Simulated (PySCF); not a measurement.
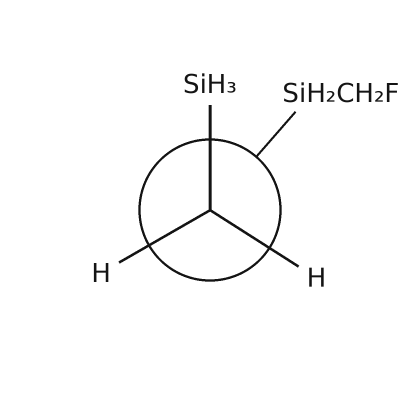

A Newman projection along the Si–O bond, silicon in front; angles are drawn as computed, but eclipsed bonds slightly apart. The computed structure is the end point of a PBE0-D3(BJ)/def2-SVP optimisation. No frequency run is at hand to confirm it as a minimum.

Question: Which molecule is it?

Answer: CH9FOSi3, FC[SiH2]O[SiH2][SiH3]

Question: What is the torsion angle from the front SiH3 to the back SiH2CH2F? The sign is positive where the front bond must turn clockwise to cover the back bond.

Answer: 41°, synclinal (gauche).

Cost: the PBE0-D3(BJ)/def2-SVP geometry optimisation behind this (15 atoms in its input) took 2.1 min (wall time) on one thread (processor not recorded).
